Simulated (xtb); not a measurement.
**Molecular dynamics of C2H4FNSi**

C2H4FNSi, SMILES FC1=N[SiH2]C1, computed with GFN2-xTB (xtb 6.7.1).

The geometry was optimised with GFN2-xTB.

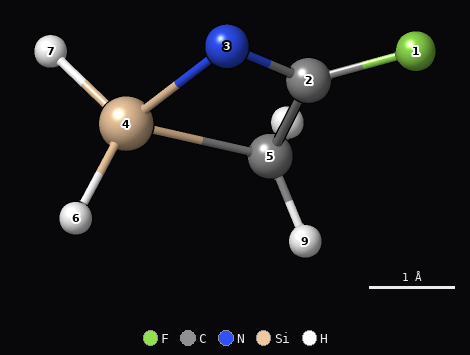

Figure 1. The input geometry (ball-and-stick view, seen at a tilt; atoms are numbered from 1 in the order of the input). Bond lengths as drawn: C–C 1.48 Å, C–F 1.33 Å, C–H 1.09 Å, C–N 1.27 Å, C–Si 1.94 Å, H–Si 1.45 Å and N–Si 1.78 Å.

## Input (mol.xyz)
```
9
start
F      1.539345    -1.755806     0.687664
C      0.824322    -0.771534     0.160624
N      1.150263    -0.161834    -0.905683
Si    -0.291794     0.885212    -0.813700
C     -0.438362    -0.259118     0.742374
H      0.020429     2.273168    -0.526718
H     -1.261975     0.623198    -1.860802
H     -1.228787    -1.004351     0.783291
H     -0.313430     0.171064     1.732950
```

## File xcontrol
```
$chrg 0
$spin 0
$md
   temp=300
   time=0.2
   step=0.5
   dump=20
   hmass=1
   shake=0
   nvt=false
$end
```

Launch command:
```bash
xtb mol.xyz --md -I xcontrol --gfn2 -P 1 > run.log
```

## Log
```
* xtb version 6.7.1
   ID    Z sym.   atoms
    1    9 F      1
    2    6 C      2, 5
    3    7 N      3
    4   14 Si     4
    5    1 H      6-9

           -------------------------------------------------
          |                Calculation Setup                |
           -------------------------------------------------

          program call               : xtb mol.xyz --md -I xcontrol --gfn2 -P 1
          coordinate file            : mol.xyz
          omp threads                :                     1

           -------------------------------------------------
          |                 G F N 2 - x T B                 |
           -------------------------------------------------

      * Hamiltonian:
        H0-scaling (s, p, d)           1.850000    2.230000    2.230000
        zeta-weighting                 0.500000
      * Dispersion:
        s8                             2.700000
        a1                             0.520000
        a2                             5.000000
        s9                             5.000000
      * Repulsion:
        kExp                           1.500000    1.000000
        rExp                           1.000000
      * Coulomb:
        alpha                          2.000000
        third order                    shell-resolved
        anisotropic                    true
        a3                             3.000000
        a5                             4.000000
        cn-shift                       1.200000
        cn-exp                         4.000000
        max-rad                        5.000000

          ...................................................
          :                      SETUP                      :
          :.................................................:
          :  # basis functions                  30          :
          :  # atomic orbitals                  29          :
          :  # shells                           15          :
          :  # electrons                        28          :
          :  max. iterations                   250          :
          :  Hamiltonian                  GFN2-xTB          :
          :  restarted?                      false          :
          :  GBSA solvation                  false          :
          :  PC potential                    false          :
          :  electronic temp.          300.0000000     K    :
          :  accuracy                    1.0000000          :
          :  -> integral cutoff          0.2500000E+02      :
          :  -> integral neglect         0.1000000E-07      :
          :  -> SCF convergence          0.1000000E-05 Eh   :
          :  -> wf. convergence          0.1000000E-03 e    :
          :  Broyden damping             0.4000000          :
          :  net charge                          0          :
          :  unpaired electrons                  0          :
          ...................................................

 iter      E             dE          RMSdq      gap      omega  full diag
   1    -15.7355713 -0.157356E+02  0.653E+00    4.16       0.0  T
   2    -15.8041011 -0.685297E-01  0.281E+00    3.62       1.0  T
   3    -15.8079722 -0.387111E-02  0.267E+00    3.70       1.0  T
   4    -15.8178646 -0.989240E-02  0.986E-01    3.56       1.0  T
   5    -15.8174083  0.456259E-03  0.534E-01    3.48       1.0  T
   6    -15.8179745 -0.566164E-03  0.188E-01    3.54       1.0  T
   7    -15.8181483 -0.173851E-03  0.114E-01    3.50       1.0  T
   8    -15.8181578 -0.945299E-05  0.171E-02    3.51       1.9  T
   9    -15.8181585 -0.683909E-06  0.119E-02    3.51       2.8  T
  10    -15.8181583  0.159423E-06  0.866E-03    3.51       3.8  T
  11    -15.8181585 -0.173840E-06  0.312E-03    3.51      10.7  T
  12    -15.8181585 -0.228124E-07  0.108E-03    3.51      30.9  T
  13    -15.8181585 -0.318735E-08  0.453E-04    3.51      73.5  T
  14    -15.8181585 -0.659451E-09  0.338E-05    3.51     985.4  T

   *** convergence criteria satisfied after 14 iterations ***

         #    Occupation            Energy/Eh            Energy/eV
      -------------------------------------------------------------
         1        2.0000           -0.8362676             -22.7560
       ...           ...                  ...                  ...
         8        2.0000           -0.5023611             -13.6699
         9        2.0000           -0.4998671             -13.6021
        10        2.0000           -0.4608889             -12.5414
        11        2.0000           -0.4606932             -12.5361
        12        2.0000           -0.4419891             -12.0271
        13        2.0000           -0.4234026             -11.5214
        14        2.0000           -0.3826657             -10.4129 (HOMO)
        15                         -0.2537695              -6.9054 (LUMO)
        16                         -0.2253994              -6.1334
        17                         -0.1934962              -5.2653
        18                         -0.1488485              -4.0504
        19                         -0.0846418              -2.3032
       ...                                ...                  ...
        29                          0.6824198              18.5696
      -------------------------------------------------------------
                  HL-Gap            0.1288962 Eh            3.5074 eV
             Fermi-level           -0.3182176 Eh           -8.6591 eV

 SCC (total)                   0 d,  0 h,  0 min,  0.009 sec
 SCC setup                      ...        0 min,  0.000 sec (  1.294%)
 Dispersion                     ...        0 min,  0.000 sec (  0.628%)
 classical contributions        ...        0 min,  0.000 sec (  0.226%)
 integral evaluation            ...        0 min,  0.001 sec ( 14.790%)
 iterations                     ...        0 min,  0.005 sec ( 52.676%)
 molecular gradient             ...        0 min,  0.002 sec ( 28.667%)
 printout                       ...        0 min,  0.000 sec (  1.573%)

         :::::::::::::::::::::::::::::::::::::::::::::::::::::
         ::                     SUMMARY                     ::
         :::::::::::::::::::::::::::::::::::::::::::::::::::::
         :: total energy             -15.670627139597 Eh    ::
         :: gradient norm              0.000069253172 Eh/a0 ::
         :: HOMO-LUMO gap              3.507444990734 eV    ::
         ::.................................................::
         :: SCC energy               -15.818156452645 Eh    ::
         :: -> isotropic ES            0.041915441195 Eh    ::
         :: -> anisotropic ES          0.002353915821 Eh    ::
         :: -> anisotropic XC          0.002974203314 Eh    ::
         :: -> dispersion             -0.005053585250 Eh    ::
         :: repulsion energy           0.147529313047 Eh    ::
         :: add. restraining           0.000000000000 Eh    ::
         :: total charge              -0.000000000000 e     ::
         :::::::::::::::::::::::::::::::::::::::::::::::::::::

           -------------------------------------------------
          |                Property Printout                |
           -------------------------------------------------

    * Orbital Energies and Occupations

         #    Occupation            Energy/Eh            Energy/eV
      -------------------------------------------------------------
         1        2.0000           -0.8362676             -22.7560
         2        2.0000           -0.7706525             -20.9705
         3        2.0000           -0.6384503             -17.3731
         4        2.0000           -0.6150154             -16.7354
         5        2.0000           -0.5734702             -15.6049
         6        2.0000           -0.5549543             -15.1011
         7        2.0000           -0.5409781             -14.7208
         8        2.0000           -0.5023611             -13.6699
         9        2.0000           -0.4998671             -13.6021
        10        2.0000           -0.4608889             -12.5414
        11        2.0000           -0.4606932             -12.5361
        12        2.0000           -0.4419891             -12.0271
        13        2.0000           -0.4234026             -11.5214
        14        2.0000           -0.3826657             -10.4129 (HOMO)
        15                         -0.2537695              -6.9054 (LUMO)
        16                         -0.2253994              -6.1334
        17                         -0.1934962              -5.2653
        18                         -0.1488485              -4.0504
        19                         -0.0846418              -2.3032
        20                         -0.0745466              -2.0285
        21                          0.0754783               2.0539
        22                          0.1612721               4.3884
        23                          0.2226700               6.0592
        24                          0.2288751               6.2280
        25                          0.3513035               9.5595
       ...                                ...                  ...
        29                          0.6824198              18.5696
      -------------------------------------------------------------
                  HL-Gap            0.1288962 Eh            3.5074 eV
             Fermi-level           -0.3182176 Eh           -8.6591 eV

     #   Z          covCN         q      C6AA      α(0)
     1   9 F        0.786    -0.187    11.102     3.936
     2   6 C        3.354     0.268    20.194     7.071
     3   7 N        1.757    -0.380    30.736     8.207
     4  14 Si       4.209     0.515    96.315    18.766
     5   6 C        3.723    -0.198    24.531     7.073
     6   1 H        0.921    -0.052     4.147     3.185
     7   1 H        0.921    -0.052     4.146     3.185
     8   1 H        0.925     0.044     2.400     2.423
     9   1 H        0.925     0.044     2.400     2.423

 Mol. C6AA /au·bohr⁶  :       1219.726083
 Mol. C8AA /au·bohr⁸  :      38497.908123
 Mol. α(0) /au        :         56.267633

Wiberg/Mayer (AO) data.
largest (>0.10) Wiberg bond orders for each atom

 ---------------------------------------------------------------------------
     #   Z sym  total        # sym  WBO       # sym  WBO       # sym  WBO
 ---------------------------------------------------------------------------
     1   9 F    1.179 --     2 C    0.999     3 N    0.102
     2   6 C    3.878 --     3 N    1.797     5 C    1.049     1 F    0.999
     3   7 N    3.045 --     2 C    1.797     4 Si   0.990     1 F    0.102
     4  14 Si   3.621 --     3 N    0.990     6 H    0.878     7 H    0.878
                             5 C    0.833
     5   6 C    3.958 --     2 C    1.049     8 H    0.964     9 H    0.964
                             4 Si   0.833
     6   1 H    0.997 --     4 Si   0.878
     7   1 H    0.997 --     4 Si   0.878
     8   1 H    0.998 --     5 C    0.964
     9   1 H    0.998 --     5 C    0.964
 ---------------------------------------------------------------------------

Topologies differ in total number of bonds
Writing topology from bond orders to xtbtopo.mol

molecular dipole:
                 x           y           z       tot (Debye)
 q only:       -1.077       0.949      -0.137
   full:       -1.144       0.652       0.294       3.430
molecular quadrupole (traceless):
                xx          xy          yy          xz          yz          zz
 q only:       -1.896       1.824       0.727       1.247      -0.504       1.168
  q+dip:       -2.535       3.904       0.959       2.140       0.870       1.576
   full:       -2.998       3.524       1.323       2.478       0.041       1.675

           -------------------------------------------------
          | TOTAL ENERGY              -15.670627139597 Eh   |
          | GRADIENT NORM               0.000069253172 Eh/α |
          | HOMO-LUMO GAP               3.507444990734 eV   |
           -------------------------------------------------
           -------------------------------------------------
          |               Molecular Dynamics                |
           -------------------------------------------------
 trajectories on xtb.trj or xtb.trj.<n>

 MD time /ps        :    0.20
 dt /fs             :    0.50
 SCC accuracy       :    2.00
 temperature /K     :  300.00
 max steps          :   400
 block length (av.) :  5000
 dumpstep(trj) /fs  :   20.00    40
 dumpstep(coords)/fs: 1000.00  2000
 H atoms mass (amu) :     1
 # deg. of freedom  :    27
 SHAKE off
         time (ps)    <Epot>      Ekin   <T>   T     Etot       error
      0    0.00      0.00000   0.0599    0.    0.   -15.61077    0.0000
    200    0.10    -15.56612   0.0218  603.  511.   -15.61886    0.0008
 average properties
 Epot               :  -15.605260348031070
 Epot (accurate SCC):  -15.643978663473209
 Ekin               :   2.6125428484477523E-002
 Etot               :  -15.579134919546592
 T                  :   611.09374841506315
 normal exit of md()

------------------------------------------------------------------------
------------------------------------------------------------------------
 total:
 *  cpu-time:     0 d,  0 h,  0 min,  2.032 sec
 * ratio c/w:     1.000 speedup
 SCF:
 *  cpu-time:     0 d,  0 h,  0 min,  0.009 sec
 * ratio c/w:     1.000 speedup
 MD:
 *  cpu-time:     0 d,  0 h,  0 min,  2.011 sec
 * ratio c/w:     1.000 speedup
```

## Standard error
```
normal termination of xtb
```

## Trajectory as extended XYZ (Å, eV, eV/Å), 10 frames, from step=0 to step=9
```
9
Properties=species:S:1:pos:R:3 step=0 time_fs=0.0 energy=-426.41949
F     1.5393   -1.7558    0.6877
C     0.8243   -0.7715    0.1606
N     1.1503   -0.1618   -0.9057
Si   -0.2918    0.8852   -0.8137
C    -0.4384   -0.2591    0.7424
H     0.0204    2.2732   -0.5267
H    -1.2620    0.6232   -1.8608
H    -1.2288   -1.0044    0.7833
H    -0.3134    0.1711    1.7329
9
Properties=species:S:1:pos:R:3 step=1 time_fs=20.0 energy=-425.68751
F     1.4916   -1.7639    0.7117
C     0.8494   -0.7502    0.1142
N     1.1870   -0.1283   -0.9325
Si   -0.3314    0.8823   -0.7779
C    -0.3792   -0.2523    0.7156
H     0.2135    2.2186   -0.8129
H    -0.9529    0.4337   -2.0797
H    -1.2490   -1.0254    1.0129
H    -0.3626    0.0907    1.7790
9
Properties=species:S:1:pos:R:3 step=2 time_fs=40.0 energy=-425.25984
F     1.5179   -1.7928    0.6798
C     0.8256   -0.7595    0.2017
N     1.1851   -0.1276   -0.8670
Si   -0.2841    0.8842   -0.8877
C    -0.3881   -0.2455    0.7451
H    -0.4298    2.3337   -0.2579
H    -1.6442    0.7435   -1.3948
H    -1.2800   -0.9505    1.0749
H    -0.4061    0.1053    1.8411
9
Properties=species:S:1:pos:R:3 step=3 time_fs=60.0 energy=-426.03444
F     1.5465   -1.7800    0.6362
C     0.8252   -0.7484    0.1943
N     1.1544   -0.1513   -0.8574
Si   -0.3135    0.8709   -0.8120
C    -0.4583   -0.2004    0.7485
H     0.2900    2.1832   -0.7329
H    -0.8540    0.4172   -2.0694
H    -1.2511   -0.9167    0.9162
H    -0.3843    0.3368    1.7676
9
Properties=species:S:1:pos:R:3 step=4 time_fs=80.0 energy=-426.00000
F     1.5201   -1.7622    0.6790
C     0.8061   -0.7678    0.1608
N     1.1622   -0.1476   -0.8847
Si   -0.2784    0.8785   -0.8317
C    -0.4466   -0.2430    0.8027
H    -0.1362    2.2896   -0.6529
H    -1.2294    0.6155   -2.0149
H    -1.1504   -0.9482    0.7252
H    -0.1882    0.2047    1.6965
9
Properties=species:S:1:pos:R:3 step=5 time_fs=100.0 energy=-425.60474
F     1.4968   -1.7742    0.7407
C     0.8515   -0.7654    0.1551
N     1.1720   -0.1572   -0.9104
Si   -0.2889    0.9070   -0.8612
C    -0.4121   -0.2700    0.7268
H    -0.1794    2.2812   -0.0998
H    -1.5764    0.5696   -1.4177
H    -1.1680   -1.1054    0.7038
H    -0.1396    0.2746    1.5658
9
Properties=species:S:1:pos:R:3 step=6 time_fs=120.0 energy=-425.38930
F     1.5193   -1.7460    0.7207
C     0.8577   -0.7660    0.1152
N     1.1733   -0.1787   -0.9308
Si   -0.3314    0.8847   -0.7754
C    -0.4344   -0.2453    0.7370
H     0.3274    2.1685   -0.9673
H    -0.7838    0.8469   -2.1337
H    -1.3134   -1.0810    0.6155
H    -0.3537    0.1864    1.8512
9
Properties=species:S:1:pos:R:3 step=7 time_fs=140.0 energy=-425.76502
F     1.5734   -1.7282    0.6838
C     0.7760   -0.7751    0.2003
N     1.0894   -0.2012   -0.8872
Si   -0.2345    0.9172   -0.8524
C    -0.4746   -0.2767    0.7136
H    -0.0956    2.1627   -0.1861
H    -1.4542    0.4489   -1.6813
H    -1.2534   -1.0150    0.8926
H    -0.4306    0.0763    1.8494
9
Properties=species:S:1:pos:R:3 step=8 time_fs=160.0 energy=-425.78847
F     1.5798   -1.7278    0.6991
C     0.7818   -0.7967    0.1557
N     1.1511   -0.2056   -0.9020
Si   -0.2753    0.8923   -0.8216
C    -0.4729   -0.2682    0.7311
H     0.0056    2.4068   -0.5078
H    -1.3657    0.9842   -1.7811
H    -1.2720   -0.8734    0.8316
H    -0.5321    0.0647    1.7112
9
Properties=species:S:1:pos:R:3 step=9 time_fs=180.0 energy=-425.84211
F     1.5294   -1.7419    0.7450
C     0.8559   -0.7619    0.1088
N     1.1154   -0.1654   -0.9502
Si   -0.3229    0.9153   -0.7787
C    -0.4217   -0.2958    0.7131
H     0.5103    2.0859   -0.6593
H    -0.8688    0.5052   -2.0389
H    -1.2082   -1.1120    0.6573
H    -0.3058    0.0781    1.6740
```

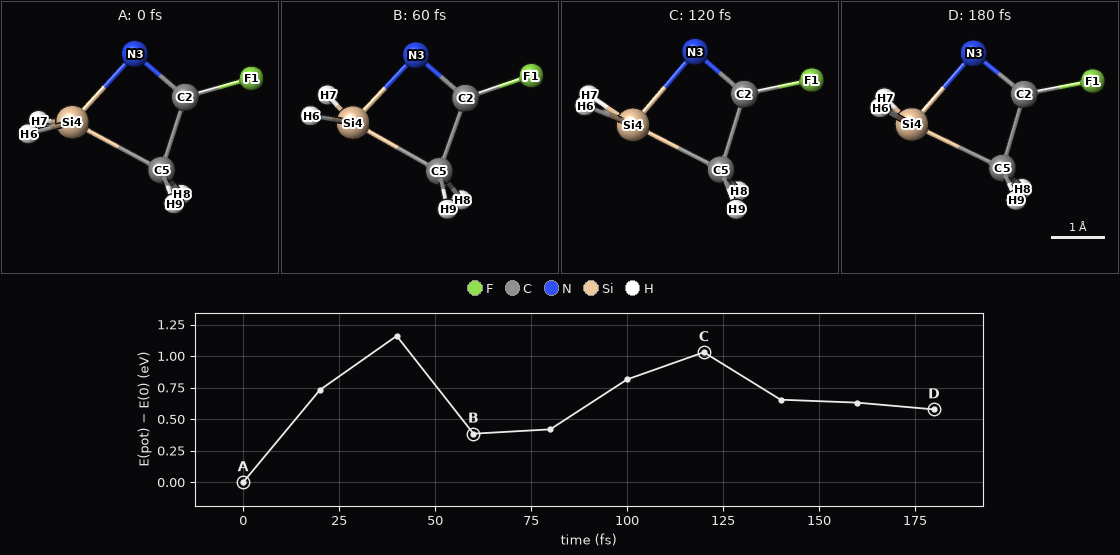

Figure 2. Frames of the molecular dynamics (ball-and-stick, seen on its broad side) above the curves, on which the letters mark them. The trajectory kept here has 10 frames over 180 fs. The potential energy ends 0.577 eV above its first value. After an unweighted best fit of the last frame on the first, the root-mean-square displacement is 0.18 Å, and H6 has moved furthest (0.31 Å).

## Key numbers

```csv
quantity,value
outcome,finished
trajectory,"10 frames kept, 180 fs"
electrons treated,28
potential energy (first step),−15.670627 hartree
dispersion energy (first step),−0.005054 hartree
basis functions (first step),30
hardware,"1 thread of Intel Xeon @ 2.70GHz, 189 GiB of memory available, shared host"
wall time,2.1 s
peak memory,0.071 GiB
```

## Notes

Settings chosen away from the usual ones: method = gfn2-xtb; task = md; geo = {"prev": "A"}; x = {"md_temperature": 300, "md_time": 0.2, "time_step": 0.5, "md_dump": 20, "hydrogen_mass": 1, "shake": 0, "nvt": "false"}. So short a trajectory is not equilibrated.
